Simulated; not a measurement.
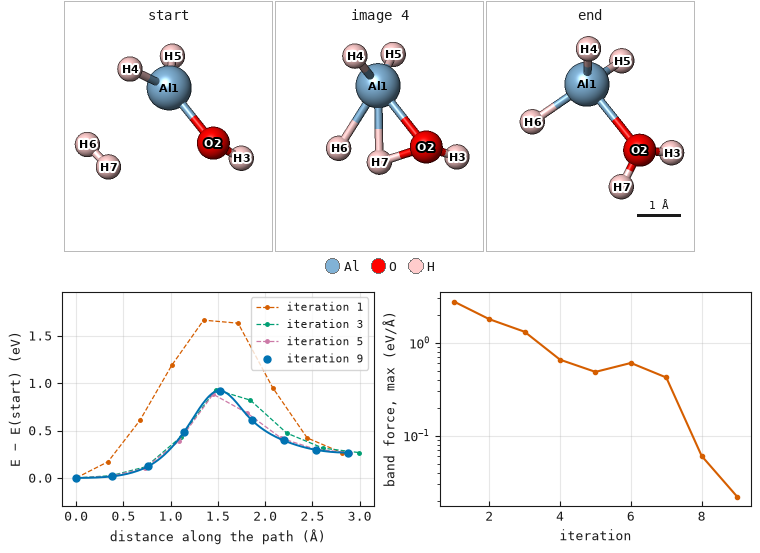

A nudged-elastic-band calculation for AlH$_{5}$O, made up at the start of AlH$_{3}$O and H$_{2}$. Images are numbered from 0 (start) to 8 (end). The plot follows the band through its iterations. A ball-and-stick model, seen at a tilt.

Level of theory: RKS B3LYP-D4/def2-SVP. Settings: 7 movable images; climbing image; force threshold 0.05 eV/Å; iteration limit 60; starting path through a guess of the saddle point.

Q: Did the band converge, and can the barrier be trusted?

A: The result is final at these settings. The band converged in 9 iterations. The largest component of the band force went from 2.8 to 0.022 eV/Å. The climbing image converged on the top of the path. Its vibrational analysis gives one imaginary mode (1249i cm⁻¹), as a transition state must have. The first iteration put the highest image at 1.66 eV. Forward barrier 0.92 eV, backward barrier 0.65 eV, with image 4 at the top; the reaction energy is +0.27 eV.

Limits of the set-up: the start holds two separate molecules, 2.5 Å apart at their closest, whose relative position is a soft coordinate.

Wall times: B3LYP-D4/def2-SVP vibrational analysis, 57 s; B3LYP-D4/def2-SVP path search (7 atoms), 2.2 min. They ran on one thread of Arm Neoverse N1. Each time covers all that its run computed. The hosts were shared, and the program was a development build.
